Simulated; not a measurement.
# Cs2RuS2: a trial structure relaxed

Where does Cs2RuS2 go from the start given, ThCr2Si2 type (I4/mmm, No. 139)?

Program: an electronic-structure code. Level of theory: DFT PBE, scalar-relativistic, plane waves, PAW. These are calculated values, not measurements.

**1. The system as given**

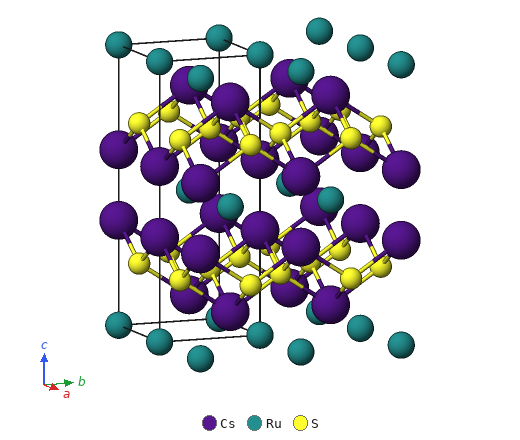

The starting structure, seen slightly off an axis (caesium purple, ruthenium teal, sulfur yellow). 2×2×1 cells are drawn. Atoms on the faces are drawn again on the opposite ones. The cell drawn here is the conventional one.

Structure file:

```
Cs Ru S
1.0
    -2.38860    2.38860    6.26711
     2.38860   -2.38860    6.26711
     2.38860    2.38860   -6.26711
Cs Ru S
2 1 2
Direct
  0.62600 0.62600 0.00000
  0.37400 0.37400 0.00000
  0.00000 0.00000 0.00000
  0.25000 0.75000 0.50000
  0.75000 0.25000 0.50000
```

**2. Quick check of gap, pressure and forces**

The input, input.yaml:

```yaml
crystal:
  lattice:
    - [-2.3885967915, 2.3885967915, 6.2671103937]
    - [2.3885967915, -2.3885967915, 6.2671103937]
    - [2.3885967915, 2.3885967915, -6.2671103937]
  atoms:
    - { symbol: Cs, position: [0.626, 0.626, 0.0] }
    - { symbol: Cs, position: [0.374, 0.374, 0.0] }
    - { symbol: Ru, position: [0.0, 0.0, 0.0], spin: 1.0 }
    - { symbol: S, position: [0.25, 0.75, 0.5] }
    - { symbol: S, position: [0.75, 0.25, 0.5] }
basis:
  ecutwfc: 420
kpoints:
  mp_grid: { grid: [6, 6, 6] }
hamiltonian:
  xc: pbe
scf:
  occupations: { method: gaussian, width: 0.1 }
  lower_state_search: "off"
output:
  forces: true
  stress: true
  eigenvalues: true
  populations: true
magnetization:
  spin_polarized: true
```

Started as:

```console
$ dft run input.yaml --threads 1 --pin off --max-ram 2560MiB --backend cpu --events-out ev --progress --plain --runs-dir out
```

Standard output (excerpt; [...] marks lines left out):

```text
Warning: RAYON_NUM_THREADS=1 ignored (pool sized by the plan → 1); use --threads N
[...]
Pseudopotentials: kind: paw
Pseudopotential: Cs, paw, valence charge 9, recommended cutoff 420 eV (normal), Cs.paw
Pseudopotential: Ru, paw, valence charge 16, recommended cutoff 420 eV (normal), Ru.paw
Pseudopotential: S, paw, valence charge 6, recommended cutoff 420 eV (normal), S.paw
Functional definition: PBE
[...]
Crystal: 5 atoms, lattice volume = 143.025 Å³
Basis set: ecut = 420 eV, 2773 PW (Γ), FFT grids on a1+a3, a2+a3, a3, exchange–correlation on 64×64×96 points (8 copies of the dense FFT grid, shifted against one another)
Bands: 29, of which v1, the nominal top of the filled ones, is band 23 counted from 1 (22 counted from 0)
[...]
  atom   1  Cs     0.00000000     0.00000000    -1.23073923
  atom   2  Cs    -0.00000000    -0.00000000     1.23073923
  atom   3  Ru     0.00000000     0.00000000     0.00000000
  atom   4  S      0.00000000    -0.00000000     0.00000000
  atom   5  S     -0.00000000    -0.00000000    -0.00000000
[...]
--- Stress (GPa, compression-positive) ---
       11.423675       0.000000       0.000000
        0.000000      11.423675      -0.000000
        0.000000      -0.000000       9.866052
  P = ⅓ Tr σ = 10.9045 GPa (109.045 kbar)
--- Band table (eV; the first three rows and the last of 60) ---
[...]
--- Löwdin populations: 5 sites ---
  site symbol       q [e]    m [muB]
     0     Cs      8.1652     0.0173
     1     Cs      8.1652     0.0173
     2     Ru     15.7396     2.8760
     3      S      6.7051    -0.2463
     4      S      6.7051    -0.2463
  spilling = 0.011302 (of n_electrons = 46.000000)
```

Wall time 42 s (1 thread of Arm Neoverse V2, shared host); peak memory 0.5 GiB.

By site:

```
atom  moment in the atom's sphere (μB)  Löwdin electrons
 Cs1                              0.00              8.17
 Cs2                              0.00              8.17
 Ru3                              2.77             15.74
  S4                             -0.20              6.71
  S5                             -0.20              6.71
```

The Löwdin counts miss 0.52 of the 46 electrons, which the atomic orbitals do not span, so they are no charges.

Read-out: pressure 10.9 GPa, largest force 1.23 eV/Å, gap on this mesh none (metal). With stress or forces this large, a rough relaxation on a coarse mesh goes ahead of the careful one.

(Continued in part 2 of 3.)
